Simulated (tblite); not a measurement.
**C₅H₁₀B₂Cl₂: geometry relaxation (part 3 of 4)**

The same run, continued: C₅H₁₀B₂Cl₂; GFN2-xTB geometry optimisation, gas phase (tblite 0.8.0). It belongs to a series of runs on one base structure; here: H on C replaced by BCl2.

Geometry of the input (Å):
```
Cl 2.0210  0.7951  2.3104
B  2.3478  -0.2122  0.7867
Cl 4.0392  0.0443  0.0528
C  1.1657  -0.3316  -0.2713
B  0.5433  1.1013  -0.5106
C  -1.0290  1.3698  -0.5062
C  -1.7630  0.0663  -0.4074
C  -1.1085  -0.7056  0.7409
C  0.1342  -1.3533  0.1307
H  1.5850  -0.6730  -1.2399
H  1.2786  1.8962  -1.0083
H  -1.2672  1.8856  -1.4605
H  -1.2260  2.0074  0.3934
H  -2.8466  0.1674  -0.2869
H  -1.5314  -0.5145  -1.3233
H  -1.7835  -1.5203  1.0954
H  -0.8486  -0.0136  1.5495
H  -0.2294  -1.8317  -0.8177
H  0.5085  -2.1682  0.7649
```

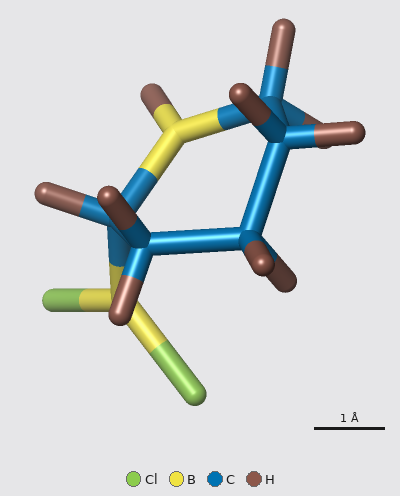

The geometry at step 53 of the log (stick view, seen at a tilt).

Trajectory as extended XYZ, continued:
```
19
Properties=species:S:1:pos:R:3:forces:R:3 step=42 energy=-746.60505
Cl    1.8941    0.1158    2.4599    0.0020   0.0100  -0.0190
B     2.2931    0.0329    0.7897    0.0430   0.0280   0.0140
Cl    3.9464    0.2663    0.3441   -0.0270   0.0680   0.0520
C     1.2060   -0.2770   -0.3191    0.0230  -0.0140   0.0070
B     0.5662    1.0815   -0.8387   -0.0430  -0.0300   0.0260
C    -0.9607    1.3756   -0.6301   -0.0640  -0.0760   0.0220
C    -1.7973    0.1296   -0.3132   -0.0380   0.0170  -0.0170
C    -1.0999   -0.7631    0.7083   -0.0110   0.0360  -0.0600
C     0.1769   -1.3481    0.1176    0.0320  -0.0260   0.0010
H     1.7693   -0.6677   -1.1743   -0.0330  -0.0290  -0.0470
H     1.2509    1.8659   -1.3715    0.0660   0.0270   0.0090
H    -1.4039    1.9004   -1.4820    0.0470  -0.0170   0.0380
H    -1.0419    2.0812    0.2059    0.0370  -0.0440   0.0050
H    -2.7889    0.4062    0.0550    0.0460   0.0500  -0.0280
H    -1.9320   -0.4357   -1.2398   -0.0570  -0.0090   0.0610
H    -1.7647   -1.5847    0.9862    0.0140   0.0300   0.0320
H    -0.8664   -0.1945    1.6118   -0.0110  -0.0100  -0.0750
H    -0.0796   -1.9435   -0.7586   -0.0850  -0.0070  -0.0720
H     0.6227   -2.0317    0.8412    0.0580  -0.0040   0.0500
19
Properties=species:S:1:pos:R:3:forces:R:3 step=43 energy=-746.60766
Cl    1.8873    0.0950    2.4667   -0.0010   0.0050  -0.0250
B     2.2869    0.0319    0.7956    0.0340   0.0530   0.0010
Cl    3.9360    0.2975    0.3529   -0.0190   0.0610   0.0520
C     1.2061   -0.2802   -0.3199    0.0520   0.0010   0.0220
B     0.5677    1.0763   -0.8470   -0.0350  -0.0400   0.0330
C    -0.9573    1.3734   -0.6327   -0.0770  -0.0750   0.0190
C    -1.7979    0.1312   -0.3118   -0.0390  -0.0070   0.0160
C    -1.1004   -0.7614    0.7092    0.0520   0.0060  -0.0470
C     0.1735   -1.3488    0.1150    0.0900  -0.0350  -0.0440
H     1.7789   -0.6708   -1.1705   -0.0700  -0.0340  -0.0180
H     1.2512    1.8575   -1.3856    0.0700   0.0270   0.0080
H    -1.4047    1.9001   -1.4802    0.0450  -0.0080   0.0050
H    -1.0298    2.0816    0.2019    0.0290  -0.0560   0.0220
H    -2.7853    0.4106    0.0630    0.0170   0.0710  -0.0320
H    -1.9413   -0.4360   -1.2363   -0.0430   0.0050   0.0660
H    -1.7623   -1.5819    0.9977    0.0000   0.0420   0.0010
H    -0.8578   -0.1921    1.6088   -0.0220   0.0150  -0.0540
H    -0.0826   -1.9361   -0.7657   -0.1150  -0.0360  -0.0860
H     0.6221   -2.0386    0.8311    0.0330   0.0040   0.0620
19
Properties=species:S:1:pos:R:3:forces:R:3 step=45 energy=-746.61522
Cl    1.8675    0.0342    2.4840   -0.0100   0.0000  -0.0290
B     2.2701    0.0342    0.8122   -0.0050   0.0810  -0.0350
Cl    3.9026    0.3903    0.3820    0.0310   0.0600   0.0440
C     1.2102   -0.2894   -0.3216    0.0540   0.0170   0.0150
B     0.5708    1.0589   -0.8720    0.0230  -0.0150   0.0290
C    -0.9504    1.3622   -0.6427   -0.0080  -0.0040  -0.0080
C    -1.8030    0.1352   -0.3064   -0.0030  -0.0570   0.0760
C    -1.0975   -0.7579    0.7069    0.1440  -0.0720   0.0190
C     0.1695   -1.3542    0.1029    0.1120  -0.0380  -0.1040
H     1.8041   -0.6832   -1.1588   -0.1150  -0.0300   0.0280
H     1.2554    1.8379   -1.4191    0.0170  -0.0290   0.0350
H    -1.4083    1.9006   -1.4744    0.0280   0.0020  -0.0780
H    -0.9877    2.0761    0.1901   -0.0080  -0.0870   0.0650
H    -2.7749    0.4310    0.0887   -0.0620   0.0910  -0.0070
H    -1.9781   -0.4353   -1.2224   -0.0120   0.0130   0.0340
H    -1.7546   -1.5710    1.0271   -0.0140   0.0400  -0.0820
H    -0.8344   -0.1839    1.5955   -0.0130   0.0730   0.0060
H    -0.0945   -1.9230   -0.7887   -0.1070  -0.0580  -0.0310
H     0.6234   -2.0534    0.8090   -0.0500   0.0120   0.0210
19
Properties=species:S:1:pos:R:3:forces:R:3 step=47 energy=-746.62330
Cl    1.8488   -0.0240    2.4962   -0.0200   0.0000   0.0050
B     2.2533    0.0430    0.8280   -0.0190   0.0610  -0.0680
Cl    3.8647    0.4965    0.4158    0.0610   0.0640   0.0290
C     1.2175   -0.3009   -0.3211   -0.0360   0.0040  -0.0290
B     0.5759    1.0380   -0.8939    0.0360   0.0300   0.0160
C    -0.9433    1.3480   -0.6529    0.0720   0.0490  -0.0380
C    -1.8082    0.1358   -0.2970    0.0470  -0.0040   0.0490
C    -1.0860   -0.7567    0.7056    0.0550  -0.0170   0.0520
C     0.1695   -1.3642    0.0828   -0.0280   0.0020  -0.0160
H     1.8224   -0.7005   -1.1448   -0.0420  -0.0270  -0.0120
H     1.2627    1.8152   -1.4458   -0.0290  -0.0660   0.0500
H    -1.4083    1.9015   -1.4703    0.0210  -0.0210  -0.0920
H    -0.9444    2.0607    0.1828   -0.0440  -0.0900   0.0790
H    -2.7669    0.4567    0.1107   -0.0480   0.0430   0.0470
H    -2.0155   -0.4347   -1.2048    0.0110  -0.0100  -0.0070
H    -1.7468   -1.5536    1.0572    0.0180  -0.0100  -0.1260
H    -0.8074   -0.1676    1.5787    0.0360   0.0520   0.0390
H    -0.1184   -1.9123   -0.8182   -0.0060  -0.0340   0.0720
H     0.6206   -2.0717    0.7834   -0.0850  -0.0250  -0.0510
19
Properties=species:S:1:pos:R:3:forces:R:3 step=49 energy=-746.62775
Cl    1.8413   -0.0460    2.4967   -0.0270   0.0010   0.0330
B     2.2482    0.0520    0.8312   -0.0230   0.0100  -0.0540
Cl    3.8501    0.5527    0.4364    0.0430   0.0590   0.0000
C     1.2208   -0.3068   -0.3202   -0.0820  -0.0290  -0.0430
B     0.5809    1.0292   -0.8973   -0.0200   0.0130   0.0080
C    -0.9371    1.3432   -0.6557    0.0310  -0.0010  -0.0210
C    -1.8073    0.1346   -0.2891    0.0180   0.0850  -0.0450
C    -1.0758   -0.7568    0.7097   -0.0920   0.1230   0.0020
C     0.1690   -1.3694    0.0711   -0.1110   0.0480   0.0980
H     1.8211   -0.7098   -1.1413    0.0620  -0.0320  -0.0690
H     1.2664    1.7971   -1.4569    0.0110  -0.0050   0.0190
H    -1.4006    1.8987   -1.4746    0.0270  -0.0360  -0.0170
H    -0.9338    2.0461    0.1879   -0.0380  -0.0300   0.0360
H    -2.7657    0.4704    0.1164    0.0610  -0.0280   0.0630
H    -2.0256   -0.4361   -1.1945    0.0200  -0.0180  -0.0010
H    -1.7429   -1.5444    1.0662    0.0380  -0.0540  -0.0770
H    -0.7928   -0.1543    1.5732    0.0610  -0.0290   0.0400
H    -0.1386   -1.9052   -0.8314    0.0600  -0.0120   0.0760
H     0.6125   -2.0861    0.7649   -0.0370  -0.0630  -0.0480
19
Properties=species:S:1:pos:R:3:forces:R:3 step=51 energy=-746.63227
Cl    1.8356   -0.0604    2.4995    0.0030   0.0110  -0.0510
B     2.2455    0.0544    0.8310   -0.0030   0.0080  -0.0130
Cl    3.8484    0.5751    0.4457   -0.0560   0.0260   0.0120
C     1.2187   -0.3085   -0.3227    0.0210  -0.0210  -0.0080
B     0.5821    1.0286   -0.8996   -0.0160  -0.0400   0.0070
C    -0.9332    1.3455   -0.6566   -0.0380  -0.0100   0.0180
C    -1.8049    0.1396   -0.2872   -0.0220   0.0170  -0.0210
C    -1.0770   -0.7510    0.7136   -0.0160   0.0330  -0.0090
C     0.1635   -1.3664    0.0731    0.0160   0.0140   0.0140
H     1.8236   -0.7123   -1.1435    0.0030  -0.0190  -0.0050
H     1.2656    1.7861   -1.4706    0.0450   0.0390   0.0010
H    -1.3958    1.8938   -1.4809    0.0290  -0.0010   0.0180
H    -0.9361    2.0438    0.1915   -0.0220  -0.0010  -0.0260
H    -2.7616    0.4732    0.1242    0.0560  -0.0020   0.0200
H    -2.0245   -0.4370   -1.1900    0.0170   0.0170   0.0270
H    -1.7395   -1.5466    1.0619    0.0100   0.0050  -0.0370
H    -0.7856   -0.1538    1.5784    0.0030  -0.0360   0.0270
H    -0.1412   -1.8999   -0.8295   -0.0060  -0.0190   0.0060
H     0.6065   -2.0950    0.7542   -0.0220  -0.0200   0.0210
19
Properties=species:S:1:pos:R:3:forces:R:3 step=53 energy=-746.63398
Cl    1.8284   -0.0803    2.4988    0.0000   0.0150  -0.0480
B     2.2395    0.0607    0.8319   -0.0190  -0.0260   0.0000
Cl    3.8329    0.6163    0.4615   -0.0510   0.0260  -0.0100
C     1.2207   -0.3144   -0.3259    0.0200  -0.0060  -0.0110
B     0.5842    1.0205   -0.9074    0.0070  -0.0140  -0.0090
C    -0.9299    1.3408   -0.6616   -0.0080   0.0030   0.0140
C    -1.8069    0.1434   -0.2850    0.0020  -0.0180   0.0150
C    -1.0750   -0.7462    0.7128    0.0310  -0.0320  -0.0080
C     0.1613   -1.3677    0.0691    0.0350  -0.0080  -0.0070
H     1.8299   -0.7215   -1.1423    0.0010  -0.0120   0.0070
H     1.2705    1.7796   -1.4754    0.0210   0.0200   0.0050
H    -1.3930    1.8928   -1.4820    0.0180   0.0200   0.0070
H    -0.9236    2.0334    0.1903   -0.0180   0.0400  -0.0280
H    -2.7546    0.4850    0.1386    0.0240   0.0010   0.0060
H    -2.0398   -0.4362   -1.1820    0.0140   0.0200   0.0150
H    -1.7345   -1.5430    1.0616   -0.0180   0.0080  -0.0060
H    -0.7748   -0.1508    1.5763   -0.0260  -0.0390   0.0140
H    -0.1466   -1.9012   -0.8329   -0.0120   0.0060  -0.0010
H     0.6015   -2.1020    0.7460   -0.0200  -0.0030   0.0430
19
Properties=species:S:1:pos:R:3:forces:R:3 step=55 energy=-746.63525
Cl    1.8225   -0.0991    2.4975   -0.0100   0.0120  -0.0130
B     2.2322    0.0640    0.8340   -0.0140  -0.0290  -0.0060
Cl    3.8149    0.6508    0.4725   -0.0200   0.0340  -0.0220
C     1.2235   -0.3192   -0.3288   -0.0200   0.0020  -0.0200
B     0.5860    1.0132   -0.9170    0.0180   0.0340  -0.0070
C    -0.9279    1.3374   -0.6659    0.0440   0.0230  -0.0040
C    -1.8078    0.1459   -0.2815    0.0410  -0.0070   0.0260
C    -1.0712   -0.7446    0.7116    0.0200  -0.0490   0.0060
C     0.1620   -1.3698    0.0648    0.0020  -0.0300   0.0020
H     1.8383   -0.7302   -1.1383    0.0080  -0.0100  -0.0060
H     1.2749    1.7765   -1.4811   -0.0170  -0.0250   0.0200
H    -1.3926    1.8944   -1.4816    0.0130   0.0070  -0.0140
H    -0.9135    2.0305    0.1850   -0.0070   0.0510  -0.0050
H    -2.7476    0.4943    0.1520   -0.0050  -0.0010   0.0060
H    -2.0515   -0.4334   -1.1747    0.0060   0.0070  -0.0010
H    -1.7321   -1.5393    1.0612   -0.0220  -0.0140   0.0050
H    -0.7671   -0.1526    1.5764   -0.0300  -0.0320  -0.0010
H    -0.1502   -1.9031   -0.8363    0.0000   0.0210   0.0050
H     0.5975   -2.1064    0.7427   -0.0080   0.0050   0.0300
19
Properties=species:S:1:pos:R:3:forces:R:3 step=57 energy=-746.63698
Cl    1.8144   -0.1257    2.4954   -0.0100   0.0050   0.0190
B     2.2225    0.0647    0.8365    0.0090   0.0070  -0.0170
Cl    3.7902    0.6955    0.4848   -0.0020   0.0310  -0.0240
C     1.2257   -0.3242   -0.3332   -0.0420  -0.0020  -0.0050
B     0.5894    1.0070   -0.9290    0.0070   0.0370   0.0310
C    -0.9226    1.3383   -0.6681    0.0450   0.0290  -0.0050
C    -1.8032    0.1496   -0.2739    0.0320   0.0230   0.0050
C    -1.0656   -0.7460    0.7133   -0.0230  -0.0180   0.0110
C     0.1632   -1.3727    0.0615   -0.0320  -0.0320   0.0040
H     1.8491   -0.7399   -1.1335   -0.0040  -0.0070  -0.0140
H     1.2779    1.7676   -1.4980   -0.0230  -0.0400   0.0190
H    -1.3894    1.8950   -1.4834    0.0110  -0.0240  -0.0260
H    -0.9091    2.0384    0.1768    0.0270   0.0320   0.0100
H    -2.7375    0.5028    0.1677   -0.0070  -0.0030  -0.0020
H    -2.0572   -0.4291   -1.1648    0.0040   0.0090  -0.0010
H    -1.7322   -1.5373    1.0594   -0.0100  -0.0370   0.0060
H    -0.7603   -0.1614    1.5819   -0.0190  -0.0090   0.0000
H    -0.1564   -1.8991   -0.8400    0.0070  -0.0120  -0.0180
H     0.5913   -2.1142    0.7390    0.0320   0.0120   0.0050
19
Properties=species:S:1:pos:R:3:forces:R:3 step=59 energy=-746.63808
Cl    1.8105   -0.1357    2.4932   -0.0030  -0.0010   0.0240
B     2.2196    0.0638    0.8357   -0.0050   0.0280  -0.0140
Cl    3.7787    0.7174    0.4890    0.0050   0.0240  -0.0270
C     1.2248   -0.3267   -0.3357   -0.0130  -0.0140   0.0180
B     0.5919    1.0068   -0.9302    0.0000  -0.0140   0.0450
C    -0.9175    1.3424   -0.6665   -0.0120   0.0060   0.0160
C    -1.7976    0.1527   -0.2695   -0.0160   0.0170  -0.0040
C    -1.0645   -0.7487    0.7159   -0.0290   0.0070  -0.0010
C     0.1623   -1.3751    0.0616   -0.0160  -0.0020  -0.0100
H     1.8511   -0.7439   -1.1341   -0.0270  -0.0010   0.0010
H     1.2782    1.7593   -1.5082    0.0110  -0.0050   0.0030
H    -1.3836    1.8925   -1.4873    0.0110  -0.0280  -0.0130
H    -0.9116    2.0479    0.1744    0.0430   0.0160  -0.0040
H    -2.7322    0.5052    0.1731    0.0040   0.0050  -0.0080
H    -2.0542   -0.4267   -1.1597    0.0100   0.0260  -0.0010
H    -1.7339   -1.5401    1.0575   -0.0040  -0.0250  -0.0010
H    -0.7602   -0.1688    1.5873   -0.0080   0.0010   0.0150
H    -0.1607   -1.8947   -0.8417    0.0050  -0.0490  -0.0270
H     0.5892   -2.1185    0.7376    0.0430   0.0100  -0.0120
19
Properties=species:S:1:pos:R:3:forces:R:3 step=61 energy=-746.63932
Cl    1.8069   -0.1415    2.4911    0.0100  -0.0010   0.0090
B     2.2172    0.0649    0.8330   -0.0320   0.0240   0.0120
Cl    3.7670    0.7402    0.4904    0.0070   0.0160  -0.0320
C     1.2227   -0.3308   -0.3378    0.0230  -0.0150   0.0240
B     0.5944    1.0062   -0.9271   -0.0010  -0.0490   0.0120
C    -0.9128    1.3455   -0.6652   -0.0420  -0.0250   0.0300
C    -1.7942    0.1569   -0.2660   -0.0420  -0.0130   0.0060
C    -1.0658   -0.7514    0.7169   -0.0030   0.0020  -0.0100
C     0.1599   -1.3790    0.0604    0.0160   0.0240  -0.0090
H     1.8499   -0.7489   -1.1358   -0.0400   0.0090   0.0130
H     1.2800    1.7528   -1.5103    0.0380   0.0250  -0.0070
H    -1.3772    1.8884   -1.4919    0.0130  -0.0140   0.0090
H    -0.9065    2.0552    0.1723    0.0270   0.0150  -0.0160
H    -2.7274    0.5097    0.1788   -0.0020   0.0180  -0.0070
H    -2.0550   -0.4219   -1.1554    0.0140   0.0340  -0.0140
H    -1.7355   -1.5451    1.0548   -0.0070   0.0070  -0.0130
H    -0.7623   -0.1750    1.5912    0.0010  -0.0120   0.0090
H    -0.1626   -1.8979   -0.8445    0.0060  -0.0440   0.0140
H     0.5915   -2.1190    0.7376    0.0150  -0.0020  -0.0300
19
Properties=species:S:1:pos:R:3:forces:R:3 step=63 energy=-746.64062
Cl    1.8038   -0.1487    2.4885    0.0120   0.0030   0.0100
B     2.2100    0.0705    0.8307   -0.0200   0.0000   0.0320
Cl    3.7490    0.7704    0.4901    0.0110   0.0160  -0.0320
C     1.2215   -0.3373   -0.3402    0.0110   0.0070   0.0100
B     0.5969    1.0011   -0.9271    0.0000  -0.0130  -0.0350
C    -0.9096    1.3449   -0.6658    0.0070  -0.0200   0.0130
C    -1.7944    0.1611   -0.2621   -0.0100  -0.0160   0.0150
C    -1.0665   -0.7540    0.7152    0.0100  -0.0160  -0.0050
C     0.1584   -1.3839    0.0571    0.0160   0.0100   0.0120
H     1.8505   -0.7578   -1.1345   -0.0220   0.0140  -0.0030
H     1.2861    1.7509   -1.5045    0.0190   0.0040   0.0020
H    -1.3727    1.8857   -1.4947    0.0110  -0.0090   0.0170
H    -0.8921    2.0599    0.1670   -0.0050   0.0090  -0.0050
H    -2.7217    0.5190    0.1892   -0.0280   0.0190   0.0000
H    -2.0623   -0.4131   -1.1515    0.0020   0.0180  -0.0250
H    -1.7371   -1.5484    1.0502   -0.0130   0.0150  -0.0160
H    -0.7622   -0.1823    1.5932    0.0040  -0.0240  -0.0160
H    -0.1619   -1.9104   -0.8462    0.0070   0.0020   0.0550
H     0.5945   -2.1184    0.7378   -0.0130  -0.0190  -0.0290
19
Properties=species:S:1:pos:R:3:forces:R:3 step=65 energy=-746.64132
Cl    1.8042   -0.1510    2.4876    0.0070   0.0050   0.0240
B     2.2045    0.0749    0.8309    0.0170  -0.0100   0.0120
Cl    3.7389    0.7859    0.4862    0.0020   0.0150  -0.0220
C     1.2208   -0.3403   -0.3407   -0.0100   0.0140   0.0050
B     0.5980    0.9977   -0.9290    0.0040   0.0180  -0.0240
C    -0.9076    1.3445   -0.6644    0.0290   0.0010  -0.0080
C    -1.7942    0.1627   -0.2594    0.0120   0.0070   0.0010
C    -1.0664   -0.7565    0.7145   -0.0030  -0.0070   0.0010
C     0.1584   -1.3863    0.0566   -0.0020  -0.0090   0.0140
H     1.8502   -0.7622   -1.1330   -0.0010   0.0100  -0.0120
H     1.2905    1.7502   -1.5009   -0.0010  -0.0150   0.0030
H    -1.3696    1.8839   -1.4948    0.0040  -0.0090   0.0110
H    -0.8869    2.0651    0.1636   -0.0100  -0.0090   0.0050
H    -2.7198    0.5235    0.1932   -0.0230   0.0030   0.0000
H    -2.0625   -0.4071   -1.1514   -0.0110   0.0050  -0.0130
H    -1.7398   -1.5491    1.0469   -0.0110  -0.0030  -0.0120
H    -0.7611   -0.1888    1.5943    0.0020  -0.0100  -0.0080
H    -0.1619   -1.9167   -0.8435   -0.0010   0.0130   0.0190
H     0.5946   -2.1212    0.7359   -0.0050  -0.0200   0.0020
```

Run time: the GFN2-xTB geometry optimisation behind this (19 atoms in its input) took 1.3 s of wall time on one thread of Arm Neoverse N1, with a peak memory of 0.18 GiB. The host was shared with other jobs, which can slow a run.
